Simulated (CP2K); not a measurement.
# GFN2-xTB run of C2H7NSi (SMILES C=NC[SiH3])

Aim: the energy change on altering one bond length of C2H7NSi at GFN2-xTB, from 2 runs. 

The results are computed with CP2K 2026.2.

2 further runs of the same task are left out: 1 that didn't finish, 1 set aside as unsound or not needed. Runs told in other sessions of the task aren't counted.

## 1. The structure to begin with

C2H7NSi has 11 atoms, charge 0, and is taken as a singlet. SMILES: `C=NC[SiH3]`. The coordinates come from a PBE0-D4/def2-TZVP relaxation. This is one conformer, not always the lowest.

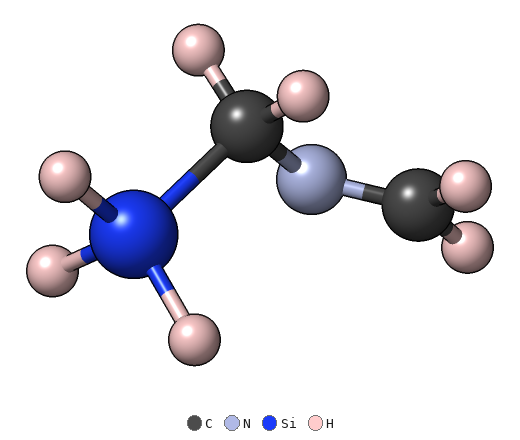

The structure, seen from a chosen angle (carbon dark grey, nitrogen light blue, silicon blue, hydrogen pink).

## 2. The energy at GFN2-xTB

Contents of calc.inp:

```
&GLOBAL
  PROJECT_NAME calc
  RUN_TYPE ENERGY
  PRINT_LEVEL MEDIUM
&END GLOBAL
&FORCE_EVAL
  METHOD QUICKSTEP
  &DFT
    ! Quickstep
    &QS
      METHOD XTB
      EPS_DEFAULT 1.0E-10
      &XTB
        GFN_TYPE TBLITE
        &TBLITE
          METHOD GFN2
        &END TBLITE
        CHECK_ATOMIC_CHARGES F
      &END XTB
    &END QS
    &POISSON
      PERIODIC NONE
      POISSON_SOLVER ANALYTIC
    &END POISSON
    &SCF
      SCF_GUESS ATOMIC
      EPS_SCF 1.0E-06
      MAX_SCF 150
      ADDED_MOS 8
      &DIAGONALIZATION
        ALGORITHM STANDARD
      &END DIAGONALIZATION
      &MIXING
        METHOD DIRECT_P_MIXING
        ALPHA 0.4
      &END MIXING
    &END SCF
    ! extra output
    &PRINT
      &MOMENTS
        PERIODIC F
        REFERENCE COM
        MAX_MOMENT 1
      &END MOMENTS
      &MO ON
        ENERGIES T
        OCCUPATION_NUMBERS T
        NDIGITS 6
        &EACH
          QS_SCF 0
        &END EACH
        ADD_LAST NUMERIC
      &END MO
      &HIRSHFELD OFF
      &END HIRSHFELD
    &END PRINT
  &END DFT
  ! atoms, cell and kinds
  &SUBSYS
    &CELL
      ABC 18.9 21.2 19.3
      PERIODIC NONE
    &END CELL
    &COORD
      C     -0.639400     1.869300     0.363900
      N     -0.998600     0.713100     0.018000
      C     -0.299000    -0.417000     0.562600
      Si     0.706300    -1.257400    -0.802700
      H     -1.145900     2.733500    -0.063200
      H      0.166900     2.059000     1.086600
      H     -1.029900    -1.151400     0.917900
      H      0.365200    -0.161700     1.404500
      H      1.729600    -0.311300    -1.319900
      H     -0.179800    -1.683000    -1.914500
      H      1.389900    -2.450100    -0.232400
    &END COORD
    &TOPOLOGY
      &CENTER_COORDINATES
      &END CENTER_COORDINATES
    &END TOPOLOGY
  &END SUBSYS
&END FORCE_EVAL
```

Run with:

```console
$ OMP_NUM_THREADS=1 cp2k.psmp -i calc.inp > calc.out 2>&1
```

Output:

```text
CP2K| version string:                                       CP2K version 2026.2
[...]
 GLOBAL| Method name                                                        CP2K
[...]
 GLOBAL| Run type                                                         ENERGY
[...]
                             - Atoms:                                         11
[...]
                             - Spherical basis functions:                     28
[...]
 Number of electrons:                                                         24
[...]
  *** SCF run converged in    18 steps ***
[...]
  Fermi energy:                                                -0.27215960812076
[...]
 TB_DIPOLE| Moment [Debye]          0.88762128      -0.75340488      -0.35398221
 TB_DIPOLE| Derivative [a.u.]       0.00000000       0.00000000       0.00000000
[...]
 ENERGY| Total FORCE_EVAL ( QS ) energy [hartree]            -12.458481165425235
[...]
```

It took 0.26 s on 1 thread of Arm Neoverse V2, shared host.

## 3. The distorted shape at the same level

Contents of job.inp:

```
&GLOBAL
  PROJECT job
  RUN_TYPE ENERGY
  PRINT_LEVEL MEDIUM
&END GLOBAL

&FORCE_EVAL
  METHOD QS
  &DFT
    CHARGE 0
    MULTIPLICITY 1
    &QS
      METHOD XTB
      EPS_DEFAULT 1.0E-10
      &XTB
        GFN_TYPE TBLITE
        &TBLITE
          METHOD GFN2
        &END TBLITE
        CHECK_ATOMIC_CHARGES F
      &END XTB
    &END QS
    &POISSON
      PERIODIC NONE
      POISSON_SOLVER ANALYTIC
    &END POISSON
    &SCF
      SCF_GUESS ATOMIC
      EPS_SCF 1.0E-06
      MAX_SCF 150
      ADDED_MOS 8
      &DIAGONALIZATION
        ALGORITHM STANDARD
      &END DIAGONALIZATION
      &MIXING
        METHOD DIRECT_P_MIXING
        ALPHA 0.4
      &END MIXING
    &END SCF
    &PRINT
      &MOMENTS
        PERIODIC F
        REFERENCE COM
        MAX_MOMENT 1
      &END MOMENTS
      &MO ON
        ENERGIES T
        OCCUPATION_NUMBERS T
        NDIGITS 6
        &EACH
          QS_SCF 0
        &END EACH
        ADD_LAST NUMERIC
      &END MO
      &HIRSHFELD OFF
      &END HIRSHFELD
    &END PRINT
  &END DFT
  &SUBSYS
    &CELL
      ABC [angstrom] 18.9 21.2 19.5
      PERIODIC NONE
    &END CELL
    &COORD
      C     -0.506460     1.933152     0.530701
      N     -0.865660     0.776952     0.184801
      C     -0.166060    -0.353148     0.729401
      Si     0.839240    -1.193548    -0.635899
      H     -1.012960     2.797352     0.103601
      H      0.299840     2.122852     1.253401
      H     -0.896960    -1.087548     1.084701
      H      0.498140    -0.097848     1.571301
      H      1.862540    -0.247448    -1.153099
      H     -0.179800    -1.683000    -1.914500
      H      1.522840    -2.386248    -0.065599
    &END COORD
    &TOPOLOGY
      &CENTER_COORDINATES
      &END CENTER_COORDINATES
    &END TOPOLOGY
  &END SUBSYS
&END FORCE_EVAL
```

Run with:

```console
$ OMP_NUM_THREADS=1 cp2k.psmp -i job.inp > job.out 2>&1
```

Output:

```text
CP2K| version string:                                       CP2K version 2026.2
[...]
 GLOBAL| Method name                                                        CP2K
[...]
 GLOBAL| Run type                                                         ENERGY
[...]
                             - Atoms:                                         11
[...]
                             - Spherical basis functions:                     28
[...]
 Number of electrons:                                                         24
[...]
  *** SCF run converged in    20 steps ***
[...]
  Fermi energy:                                                -0.27381809893720
[...]
 TB_DIPOLE| Moment [Debye]          1.15040507      -0.61556689      -0.02496579
 TB_DIPOLE| Derivative [a.u.]       0.00000000       0.00000000       0.00000000
[...]
 ENERGY| Total FORCE_EVAL ( QS ) energy [hartree]            -12.446145828635110
[...]
```

Run time: 0.26 s. Hardware: 1 thread of Arm Neoverse V2, shared host.

## 4. Outcome

Level: GFN2-xTB.

```
                                                           quantity          value
                                          first shape: total energy   -12.45848 Eh
             first shape: dipole moment (from atomic charges alone)         1.22 D
                                           first shape: HOMO energy      -10.19 eV
                                           first shape: LUMO energy       -6.51 eV
                                         first shape: HOMO–LUMO gap        3.68 eV
                                     first shape: dispersion energy  -15.68 kJ/mol
                                      distorted shape: total energy   -12.44615 Eh
         distorted shape: dipole moment (from atomic charges alone)         1.30 D
                                       distorted shape: HOMO energy      -10.21 eV
                                       distorted shape: LUMO energy       -6.56 eV
                                     distorted shape: HOMO–LUMO gap        3.66 eV
                                 distorted shape: dispersion energy  -15.96 kJ/mol
energy change with the Si4–H10 bond stretched from 1.484 to 1.707 Å       0.336 eV
```

In words: With the Si4–H10 bond stretched from 1.484 to 1.707 Å the energy rises by 0.34 eV (32.4 kJ/mol). The first shape isn't relaxed at this level, so the change isn't measured from a minimum. The dipole (first shape) comes from point charges on the atoms alone, without atomic dipoles, so it is partial. The dipole (distorted shape) comes from point charges on the atoms alone, without atomic dipoles, so it is partial.
